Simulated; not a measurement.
# Mo: strong compression

How does Mo (beta tin type) answer strong compression, and how long do frozen cores keep up with all electrons? The runs shown use LAPW, crystal datasets and norm-conserving. Companion runs by PAW are cited. Its runs: the reference run (LAPW); volume scaled by 1 (crystal datasets and norm-conserving); volume scaled by 0.88 (LAPW and norm-conserving); volume scaled by 0.78 (LAPW); volume scaled by 0.68 (LAPW); volume scaled by 0.58 (LAPW); volume scaled by 0.5 (LAPW, crystal datasets and norm-conserving); volume scaled by 0.43 (LAPW, crystal datasets and norm-conserving).

Computed with an electronic-structure code (DFT PBE, with the methods named in each step, unless a step's input says otherwise).

1 further run of the same task is left out (it didn't finish).

### Step 1. The starting structure

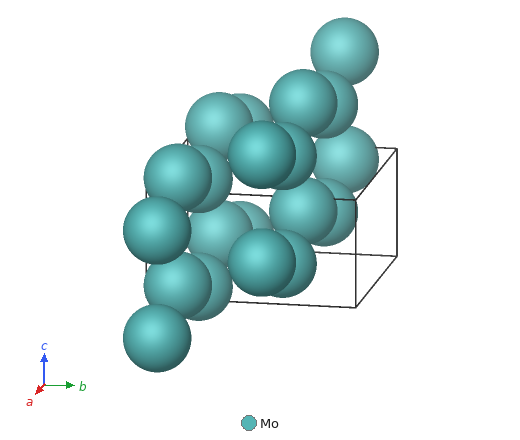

The starting structure, seen slightly off an axis (molybdenum teal). 2×1×2 cells are drawn. The cell drawn here is the conventional one.

Coordinates:

```
CELL_PARAMETERS angstrom
-2.53155 2.53155 1.31741
2.53155 -2.53155 1.31741
2.53155 2.53155 -1.31741
ATOMIC_POSITIONS crystal
Mo 0.62500 0.87500 0.75000
Mo 0.37500 0.12500 0.25000
```

Whether this phase is the stable one at these pressures isn't tested.

Atoms are numbered in the order of the input: Mo1, Mo2.

### Step 2. The reference volume, LAPW

The input, input.yaml:

```yaml
crystal:
  lattice:
    - [-2.5315486885, 2.5315486885, 1.3174072928]
    - [2.5315486885, -2.5315486885, 1.3174072928]
    - [2.5315486885, 2.5315486885, -1.3174072928]
  atoms:
    - { symbol: Mo, position: [-0.375, -0.125, -0.25] }
    - { symbol: Mo, position: [0.375, 0.125, 0.25] }
kpoints:
  mp_grid: { grid: [18, 18, 18] }
  band_path:
    path:
      - [0.0, 0.0, 0.0]
      - [0.0, 0.0, 0.5]
      - [-0.5, 0.5, 0.5]
      - [0.0, 0.0, 0.0]
      - [0.3177029459, 0.3177029459, -0.3177029459]
      - [-0.3177029459, 0.6822970541, 0.3177029459]
      - [-0.5, 0.5, 0.5]
      - [0.0, 0.0, 0.5]
      - [0.25, 0.25, 0.25]
    npoints: 14
scf:
  occupations: { method: fermi_dirac, width: 0.05 }
hamiltonian:
  xc: pbe
  pseudopotentials: { kind: all_electron, lapw: { basis_error: 0.001 } }
output:
  forces: true
  stress: true
  eigenvalues: true
  populations: true
  dos: { projected: true, de: 0.2, e_range: [-14, 8] }
```

Started as:

```bash
> dft run input.yaml --threads 1 --pin off --max-ram 2048MiB --backend cpu --events-out ev --progress --plain --runs-dir out
```

The program printed, shortened:

```text
Mo: projections on atomic orbitals take those of the free atom 1s2 2s2 2p6 3s2 3p6 3d10 4s2 4p6 4d5 5s1, of charge +0.00 (hamiltonian.pseudopotentials.projection_atoms)
LAPW: plane waves up to 8.490 Å⁻¹, error target 1.0e-3 eV per atom; small_component_spin mean_spin; Mo in spheres of 1.308 Å, 30 of its electrons in bands, Dirac shells []
[...]
Pseudopotentials: kind: all_electron
Pseudopotential: Mo, LAPW, valence charge 30, Koelling and Harmon's equation, gaussian nucleus
Functional definition: PBE
[...]
Crystal: 2 atoms, lattice volume = 33.772 Å³
Basis set: ecut = 274.6191537184605 eV, 351 PW (Γ), FFT grids on a1+a2, a2, a3, exchange–correlation at level 2
[...]
NSCF: frozen V_eff on 113 k-points
SCF converged after 8 iterations
Free energy (F): -220354.032778 eV
[...]
E sigma→0 (E₀):  -220354.025260 eV
Entropy (-TS):   -0.015036 eV (-7.518 meV/atom)
Fermi energy:    21.389157 eV
[...]
--- Forces (eV/Å), atoms counted from 1 ---
  atom   1  Mo     0.00000000    -0.00000000     0.00000000
  atom   2  Mo     0.00000000    -0.00000000     0.00000000
[...]
--- Stress (GPa, compression-positive) ---
        0.003621       0.000000       0.000000
        0.000000       0.003621       0.000000
        0.000000       0.000000       0.042802
  P = ⅓ Tr σ = 0.0167 GPa (0.167 kbar)
--- Band table (eV; the first three rows and the last of 480) ---
[...]
--- Löwdin populations: 2 sites ---
  site symbol       q [e]
     0     Mo     41.9467
     1     Mo     41.9467
  spilling = 0.001270 (of n_electrons = 84.000000)
```

It took 2.8 min on 1 thread of Arm Neoverse V1, shared host; peak memory 1.3 GiB.

Read from it: pressure 0.02 GPa; no gap.

At the corners of the path (eV, zero at the Fermi level):

| point | band 27 | band 28 | band 29 | band 30 | band 31 | band 32 | band 33 |
| --- | --- | --- | --- | --- | --- | --- | --- |
| Γ | -3.69 | -3.27 | -2.70 | 1.80 | 1.80 | 1.84 | 1.84 |
| X | -2.81 | -2.81 | -1.23 | -1.23 | 0.78 | 0.78 | 2.67 |
| M | -2.50 | -2.50 | 0.14 | 0.14 | 0.71 | 0.71 | 2.24 |
| Γ | -3.69 | -3.27 | -2.70 | 1.80 | 1.80 | 1.84 | 1.84 |
| Z | -2.54 | -1.68 | -0.80 | -0.40 | 0.06 | 0.06 | 2.20 |
| Z0 | -2.54 | -1.68 | -0.80 | -0.40 | 0.06 | 0.06 | 2.20 |
| M | -2.50 | -2.50 | 0.14 | 0.14 | 0.71 | 0.71 | 2.24 |
| X | -2.81 | -2.81 | -1.23 | -1.23 | 0.78 | 0.78 | 2.67 |
| P | -3.62 | -3.62 | -0.15 | -0.15 | 2.02 | 2.02 | 3.32 |

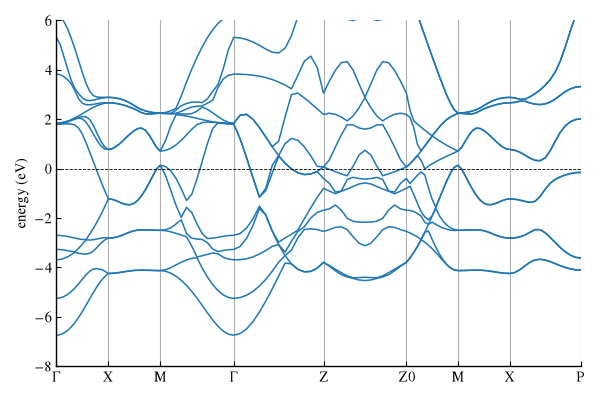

Bands along the path, counted from its Fermi level.

States per cell, counted by energy window (eV from the Fermi level, on a grid of 0.20 eV):

| from | to | total | Mo 4d | Mo 5s |
| --- | --- | --- | --- | --- |
| -7 | -6 | 0.05 | 0.00 | 0.04 |
| -6 | -5 | 0.21 | 0.02 | 0.17 |
| -5 | -4 | 1.93 | 1.51 | 0.38 |
| -4 | -3 | 2.31 | 1.97 | 0.29 |
| -3 | -2 | 3.47 | 3.24 | 0.18 |
| -2 | -1 | 1.71 | 1.58 | 0.07 |
| -1 | 0 | 2.15 | 1.96 | 0.12 |
| 0 | 1 | 2.02 | 1.82 | 0.14 |
| 1 | 2 | 2.81 | 2.56 | 0.17 |
| 2 | 3 | 2.65 | 2.41 | 0.15 |
| 3 | 4 | 1.72 | 1.39 | 0.22 |
| 4 | 5 | 1.10 | 0.74 | 0.22 |

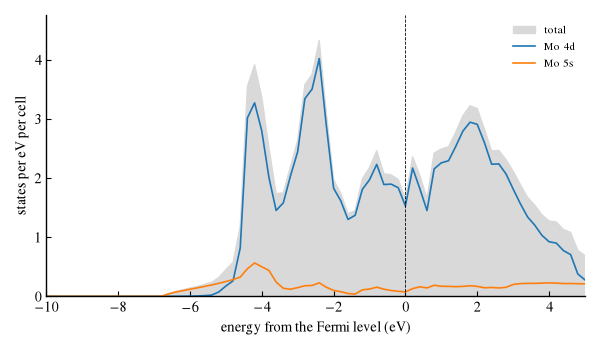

Density of states, total and projected.

### Step 3. Volume scaled by 1, crystal datasets

The input, input.yaml:

```yaml
crystal:
  lattice:
    - [-2.5315486885, 2.5315486885, 1.3174072928]
    - [2.5315486885, -2.5315486885, 1.3174072928]
    - [2.5315486885, 2.5315486885, -1.3174072928]
  atoms:
    - { symbol: Mo, position: [-0.375, -0.125, -0.25] }
    - { symbol: Mo, position: [0.375, 0.125, 0.25] }
kpoints:
  mp_grid: { grid: [18, 18, 18] }
scf:
  occupations: { method: fermi_dirac, width: 0.05 }
hamiltonian:
  xc: pbe
  pseudopotentials: { kind: all_electron, datasets: crystal }
output:
  forces: true
  stress: true
  eigenvalues: true
```

Started as:

```bash
> dft run input.yaml --threads 1 --pin off --max-ram 2048MiB --backend cpu --events-out ev --progress --plain --runs-dir out
```

The program printed, shortened:

```text
[...]
band count auto-derived: 21 (N_el = 28.0; filled up to band 14; 18 by the electrons, moments and atoms)
[...]
Pseudopotentials: kind: all_electron
Pseudopotential: Mo, paw, valence charge 14, recommended cutoff 280 eV (normal), Koelling and Harmon's equation, gaussian nucleus
Functional definition: PBE
[...]
Crystal: 2 atoms, lattice volume = 33.772 Å³
[...]
--- Stress (GPa, compression-positive) ---
        0.004482       0.000000       0.000000
        0.000000       0.004482      -0.000000
        0.000000       0.000000       0.041359
  P = ⅓ Tr σ = 0.0168 GPa (0.168 kbar)
--- Band table (eV; the first three rows and the last of 480) ---
  k-point 0: bands = ["-39.6911", "-39.3026", "-14.1798", "-14.1798", "-12.9953", "-12.9953", "-12.9217", "-12.9101", "14.6449", "16.1369", "17.6998", "18.1185", "18.6896", "23.1904", "23.1904", "23.2276", "23.2276", "25.2182", "26.7036"]
[...]
```

Run time: 62 s. Hardware: 1 thread of Arm Neoverse V1, shared host; peak memory 1 GiB.

Read from it: pressure 0.02 GPa; no gap.

### Step 4. Volume scaled by 1, norm-conserving

Edit input.yaml of step 3 so:

```diff
@@ -14,3 +14,3 @@
   xc: pbe
-  pseudopotentials: { kind: all_electron, datasets: crystal }
+  pseudopotentials: { kind: nc }
 output:
```

Started as:

```bash
> dft run input.yaml --threads 1 --pin off --max-ram 2048MiB --backend cpu --events-out ev --progress --plain --runs-dir out
```

The program printed, shortened:

```text
[...]
Pseudopotentials: kind: nc
Pseudopotential: Mo, nc, valence charge 14, recommended cutoff 1088.45545 eV (normal), Mo.nc.paw
Functional definition: PBE
[...]
Crystal: 2 atoms, lattice volume = 33.772 Å³
Basis set: ecut = 1088.45545 eV, 2763 PW (Γ), exchange–correlation on 90×90×90 points (8 copies of the dense FFT grid, shifted against one another)
[...]
--- Stress (GPa, compression-positive) ---
        0.039565      -0.000000       0.000000
       -0.000000       0.039565       0.000000
        0.000000       0.000000       0.062969
  P = ⅓ Tr σ = 0.0474 GPa (0.474 kbar)
--- Band table (eV; the first three rows and the last of 480) ---
  k-point 0: bands = ["-41.5976", "-41.2087", "-16.0894", "-16.0894", "-14.9039", "-14.9039", "-14.8298", "-14.8181", "12.7294", "14.2170", "15.7844", "16.2027", "16.7739", "21.2716", "21.2716", "21.3086", "21.3086", "23.2983"]
[...]
```

Run time: 50 s. Hardware: 1 thread of Arm Neoverse V1, shared host; peak memory 0.87 GiB.

Result: pressure 0.05 GPa; no gap.

### Step 5. Volume scaled by 0.88, LAPW

The input, input.yaml:

```yaml
crystal:
  lattice:
    - [-2.4218258242, 2.4218258242, 1.2667458573]
    - [2.4218258242, -2.4218258242, 1.2667458573]
    - [2.4218258242, 2.4218258242, -1.2667458573]
  atoms:
    - { symbol: Mo, position: [-0.375, -0.125, -0.25] }
    - { symbol: Mo, position: [0.375, 0.125, 0.25] }
kpoints:
  mp_grid: { grid: [18, 18, 18] }
scf:
  occupations: { method: fermi_dirac, width: 0.05 }
hamiltonian:
  xc: pbe
  pseudopotentials: { kind: all_electron, lapw: { basis_error: 0.001 } }
output:
  forces: true
  stress: true
  eigenvalues: true
  populations: true
```

Started as:

```bash
> dft run input.yaml --threads 1 --pin off --max-ram 2048MiB --backend cpu --events-out ev --progress --plain --runs-dir out
```

The program printed, shortened:

```text
Mo: projections on atomic orbitals take those of the free atom 1s2 2s2 2p6 3s2 3p6 3d10 4s2 4p6 4d5 5s1, of charge +0.00 (hamiltonian.pseudopotentials.projection_atoms)
LAPW: plane waves up to 8.879 Å⁻¹, error target 1.0e-3 eV per atom; small_component_spin mean_spin; Mo in spheres of 1.252 Å, 32 of its electrons in bands, Dirac shells []
[...]
Pseudopotentials: kind: all_electron
[...]
  atom   2  Mo     0.00000000    -0.00000000     0.00000000
[...]
--- Stress (GPa, compression-positive) ---
       34.048505       0.000000       0.000000
        0.000000      34.048505       0.000000
        0.000000       0.000000      34.072778
  P = ⅓ Tr σ = 34.0566 GPa (340.566 kbar)
--- Band table (eV; the first three rows and the last of 480) ---
[...]
--- Löwdin populations: 2 sites ---
  site symbol       q [e]
     0     Mo     41.9534
     1     Mo     41.9534
  spilling = 0.001109 (of n_electrons = 84.000000)
```

Wall time 2.7 min (1 thread of Arm Neoverse V1, shared host); peak memory 1.3 GiB.

Read from it: pressure 34.06 GPa; no gap.

### Step 6. Volume scaled by 0.88, norm-conserving

Edit input.yaml of step 5 so:

```diff
@@ -14,3 +14,3 @@
   xc: pbe
-  pseudopotentials: { kind: all_electron, lapw: { basis_error: 0.001 } }
+  pseudopotentials: { kind: nc }
 output:
@@ -19,2 +19 @@
   eigenvalues: true
-  populations: true
```

Started as:

```bash
> dft run input.yaml --threads 1 --pin off --max-ram 2048MiB --backend cpu --events-out ev --progress --plain --runs-dir out
```

The program printed, shortened:

```text
[...]
Pseudopotentials: kind: nc
Pseudopotential: Mo, nc, valence charge 14, recommended cutoff 1088.45545 eV (normal), Mo.nc.paw
Functional definition: PBE
[...]
Crystal: 2 atoms, lattice volume = 29.719 Å³
Basis set: ecut = 1088.45545 eV, 2387 PW (Γ), exchange–correlation on 80×80×80 points (8 copies of the dense FFT grid, shifted against one another)
[...]
--- Stress (GPa, compression-positive) ---
       34.082467       0.000000       0.000000
        0.000000      34.082467       0.000000
        0.000000       0.000000      34.087597
  P = ⅓ Tr σ = 34.0842 GPa (340.842 kbar)
--- Band table (eV; the first three rows and the last of 480) ---
  k-point 0: bands = ["-38.5717", "-37.9391", "-13.2431", "-13.2431", "-11.5291", "-11.5291", "-11.4597", "-11.4430", "15.4611", "16.2858", "18.2571", "18.8474", "19.4216", "24.5474", "24.5474", "24.6089", "24.6089", "27.1936"]
[...]
```

Wall time 50 s (1 thread of Arm Neoverse V1, shared host); peak memory 0.78 GiB.

Result: pressure 34.08 GPa; no gap.

### Step 7. Volume scaled by 0.78, LAPW

The input, input.yaml:

```yaml
crystal:
  lattice:
    - [-2.3244626688, 2.3244626688, 1.2188270478]
    - [2.3244626688, -2.3244626688, 1.2188270478]
    - [2.3244626688, 2.3244626688, -1.2188270478]
  atoms:
    - { symbol: Mo, position: [-0.375, -0.125, -0.25] }
    - { symbol: Mo, position: [0.375, 0.125, 0.25] }
kpoints:
  mp_grid: { grid: [18, 18, 18] }
scf:
  occupations: { method: fermi_dirac, width: 0.05 }
hamiltonian:
  xc: pbe
  pseudopotentials: { kind: all_electron, lapw: { basis_error: 0.001 } }
output:
  forces: true
  stress: true
  eigenvalues: true
  populations: true
```

Started as:

```bash
> dft run input.yaml --threads 1 --pin off --max-ram 2048MiB --backend cpu --events-out ev --progress --plain --runs-dir out
```

The program printed, shortened:

```text
Mo: projections on atomic orbitals take those of the free atom 1s2 2s2 2p6 3s2 3p6 3d10 4s2 4p6 4d5 5s1, of charge +0.00 (hamiltonian.pseudopotentials.projection_atoms)
LAPW: plane waves up to 9.250 Å⁻¹, error target 1.0e-3 eV per atom; small_component_spin mean_spin; Mo in spheres of 1.202 Å, 32 of its electrons in bands, Dirac shells []
[...]
Pseudopotentials: kind: all_electron
[...]
  atom   2  Mo     0.00000000     0.00000000     0.00000000
[...]
--- Stress (GPa, compression-positive) ---
       84.417979      -0.000000       0.000000
       -0.000000      84.417979       0.000000
        0.000000       0.000000      84.458515
  P = ⅓ Tr σ = 84.4315 GPa (844.315 kbar)
--- Band table (eV; the first three rows and the last of 480) ---
[...]
--- Löwdin populations: 2 sites ---
  site symbol       q [e]
     0     Mo     41.9573
     1     Mo     41.9573
  spilling = 0.001016 (of n_electrons = 84.000000)
```

Wall time 2.7 min (1 thread of Arm Neoverse V1, shared host); peak memory 1.3 GiB.

Read from it: pressure 84.43 GPa; no gap.

### Step 8. Volume scaled by 0.68, LAPW

Edit input.yaml of step 7 so:

```diff
@@ -2,5 +2,5 @@
   lattice:
-    - [-2.3244626688, 2.3244626688, 1.2188270478]
-    - [2.3244626688, -2.3244626688, 1.2188270478]
-    - [2.3244626688, 2.3244626688, -1.2188270478]
+    - [-2.2200437055, 2.2200437055, 1.1648727773]
+    - [2.2200437055, -2.2200437055, 1.1648727773]
+    - [2.2200437055, 2.2200437055, -1.1648727773]
   atoms:
```

Started as:

```bash
> dft run input.yaml --threads 1 --pin off --max-ram 2048MiB --backend cpu --events-out ev --progress --plain --runs-dir out
```

The program printed, shortened:

```text
Mo: projections on atomic orbitals take those of the free atom 1s2 2s2 2p6 3s2 3p6 3d10 4s2 4p6 4d5 5s1, of charge +0.00 (hamiltonian.pseudopotentials.projection_atoms)
LAPW: plane waves up to 9.677 Å⁻¹, error target 1.0e-3 eV per atom; small_component_spin mean_spin; Mo in spheres of 1.148 Å, 32 of its electrons in bands, Dirac shells []
[...]
Pseudopotentials: kind: all_electron
[...]
  atom   2  Mo    -0.00000000    -0.00000000     0.00000000
[...]
--- Stress (GPa, compression-positive) ---
      172.753472       0.000000       0.000000
        0.000000     172.753472      -0.000000
        0.000000      -0.000000     172.847916
  P = ⅓ Tr σ = 172.7850 GPa (1727.850 kbar)
--- Band table (eV; the first three rows and the last of 480) ---
[...]
--- Löwdin populations: 2 sites ---
  site symbol       q [e]
     0     Mo     41.9578
     1     Mo     41.9578
  spilling = 0.001005 (of n_electrons = 84.000000)
```

It took 2.6 min on 1 thread of Arm Neoverse V1, shared host; peak memory 1.3 GiB.

This run gives: pressure 172.78 GPa; no gap.

### Step 9. Volume scaled by 0.58, LAPW

Edit input.yaml of step 8 so:

```diff
@@ -2,5 +2,5 @@
   lattice:
-    - [-2.2200437055, 2.2200437055, 1.1648727773]
-    - [2.2200437055, -2.2200437055, 1.1648727773]
-    - [2.2200437055, 2.2200437055, -1.1648727773]
+    - [-2.1066870663, 2.1066870663, 1.103368466]
+    - [2.1066870663, -2.1066870663, 1.103368466]
+    - [2.1066870663, 2.1066870663, -1.103368466]
   atoms:
```

Started as:

```bash
> dft run input.yaml --threads 1 --pin off --max-ram 2048MiB --backend cpu --events-out ev --progress --plain --runs-dir out
```

The program printed, shortened:

```text
Mo: projections on atomic orbitals take those of the free atom 1s2 2s2 2p6 3s2 3p6 3d10 4s2 4p6 4d5 5s1, of charge +0.00 (hamiltonian.pseudopotentials.projection_atoms)
LAPW: plane waves up to 10.181 Å⁻¹, error target 1.0e-3 eV per atom; small_component_spin mean_spin; Mo in spheres of 1.089 Å, 32 of its electrons in bands, Dirac shells []
[...]
Pseudopotentials: kind: all_electron
[...]
  atom   2  Mo     0.00000000     0.00000000     0.00000000
[...]
--- Stress (GPa, compression-positive) ---
      336.540765       0.000000      -0.000000
        0.000000     336.540765       0.000000
       -0.000000       0.000000     336.710291
  P = ⅓ Tr σ = 336.5973 GPa (3365.973 kbar)
--- Band table (eV; the first three rows and the last of 480) ---
[...]
--- Löwdin populations: 2 sites ---
  site symbol       q [e]
     0     Mo     41.9513
     1     Mo     41.9513
  spilling = 0.001160 (of n_electrons = 84.000000)
```

It took 2.6 min on 1 thread of Arm Neoverse V1, shared host; peak memory 1.3 GiB.

In short: pressure 336.60 GPa; no gap.

### Step 10. Volume scaled by 0.5, LAPW

Edit input.yaml of step 9 so:

```diff
@@ -2,5 +2,5 @@
   lattice:
-    - [-2.1066870663, 2.1066870663, 1.103368466]
-    - [2.1066870663, -2.1066870663, 1.103368466]
-    - [2.1066870663, 2.1066870663, -1.103368466]
+    - [-2.0038745667, 2.0038745667, 1.0512876681]
+    - [2.0038745667, -2.0038745667, 1.0512876681]
+    - [2.0038745667, 2.0038745667, -1.0512876681]
   atoms:
```

Started as:

```bash
> dft run input.yaml --threads 1 --pin off --max-ram 2048MiB --backend cpu --events-out ev --progress --plain --runs-dir out
```

The program printed, shortened:

```text
Mo: projections on atomic orbitals take those of the free atom 1s2 2s2 2p6 3s2 3p6 3d10 4s2 4p6 4d5 5s1, of charge +0.00 (hamiltonian.pseudopotentials.projection_atoms)
LAPW: plane waves up to 10.681 Å⁻¹, error target 1.0e-3 eV per atom; small_component_spin mean_spin; Mo in spheres of 1.036 Å, 32 of its electrons in bands, Dirac shells []
[...]
Pseudopotentials: kind: all_electron
[...]
  atom   2  Mo    -0.00000000    -0.00000000     0.00000000
[...]
--- Stress (GPa, compression-positive) ---
      580.104163      -0.000000       0.000000
       -0.000000     580.104163      -0.000000
        0.000000      -0.000000     580.219627
  P = ⅓ Tr σ = 580.1427 GPa (5801.427 kbar)
--- Band table (eV; the first three rows and the last of 480) ---
[...]
--- Löwdin populations: 2 sites ---
  site symbol       q [e]
     0     Mo     41.9379
     1     Mo     41.9379
  spilling = 0.001479 (of n_electrons = 84.000000)
```

Wall time 2.6 min (1 thread of Arm Neoverse V1, shared host); peak memory 1.3 GiB.

Result: pressure 580.14 GPa; no gap.

### Step 11. Volume scaled by 0.5, crystal datasets

Edit input.yaml of step 10 so:

```diff
@@ -14,3 +14,3 @@
   xc: pbe
-  pseudopotentials: { kind: all_electron, lapw: { basis_error: 0.001 } }
+  pseudopotentials: { kind: all_electron, datasets: crystal }
 output:
@@ -19,2 +19 @@
   eigenvalues: true
-  populations: true
```

Started as:

```bash
> dft run input.yaml --threads 1 --pin off --max-ram 2048MiB --backend cpu --events-out ev --progress --plain --runs-dir out
```

The program printed, shortened:

```text
[...]
band count auto-derived: 21 (N_el = 28.0; filled up to band 14; 18 by the electrons, moments and atoms)
[...]
Pseudopotentials: kind: all_electron
Pseudopotential: Mo, paw, valence charge 14, recommended cutoff 480 eV (normal), Koelling and Harmon's equation, gaussian nucleus
Functional definition: PBE
[...]
Crystal: 2 atoms, lattice volume = 16.886 Å³
[...]
--- Stress (GPa, compression-positive) ---
      580.109803       0.000000       0.000000
        0.000000     580.109803      -0.000000
        0.000000      -0.000000     580.219789
  P = ⅓ Tr σ = 580.1465 GPa (5801.465 kbar)
--- Band table (eV; the first three rows and the last of 480) ---
  k-point 0: bands = ["-18.9930", "-15.1146", "5.6739", "5.6739", "12.2963", "12.2963", "12.6508", "12.7200", "31.8539", "36.5222", "38.1442", "38.5408", "38.6596", "47.2348", "47.2348", "47.6336", "47.6336", "54.5784", "58.3346"]
[...]
```

It took 65 s on 1 thread of Arm Neoverse V1, shared host; peak memory 1.1 GiB.

Read from it: pressure 580.15 GPa; no gap.

### Step 12. Volume scaled by 0.5, norm-conserving

Edit input.yaml of step 11 so:

```diff
@@ -14,3 +14,3 @@
   xc: pbe
-  pseudopotentials: { kind: all_electron, datasets: crystal }
+  pseudopotentials: { kind: nc }
 output:
```

Started as:

```bash
> dft run input.yaml --threads 1 --pin off --max-ram 2048MiB --backend cpu --events-out ev --progress --plain --runs-dir out
```

The program printed, shortened:

```text
[...]
Pseudopotentials: kind: nc
Pseudopotential: Mo, nc, valence charge 14, recommended cutoff 1088.45545 eV (normal), Mo.nc.paw
Functional definition: PBE
[...]
Crystal: 2 atoms, lattice volume = 16.886 Å³
Basis set: ecut = 1088.45545 eV, 1381 PW (Γ), exchange–correlation on 72×72×72 points (8 copies of the dense FFT grid, shifted against one another)
[...]
--- Stress (GPa, compression-positive) ---
      579.430898       0.000000       0.000000
        0.000000     579.430898      -0.000000
       -0.000000      -0.000000     579.482793
  P = ⅓ Tr σ = 579.4482 GPa (5794.482 kbar)
--- Band table (eV; the first three rows and the last of 480) ---
  k-point 0: bands = ["-22.8340", "-18.9573", "1.8332", "1.8332", "8.4536", "8.4536", "8.8080", "8.8773", "28.0087", "32.6774", "34.3005", "34.6947", "34.8140", "43.3848", "43.3848", "43.7824", "43.7824", "50.7177"]
[...]
```

Wall time 32 s (1 thread of Arm Neoverse V1, shared host); peak memory 0.56 GiB.

Read from it: pressure 579.45 GPa; no gap.

[end of part 1 of 2]
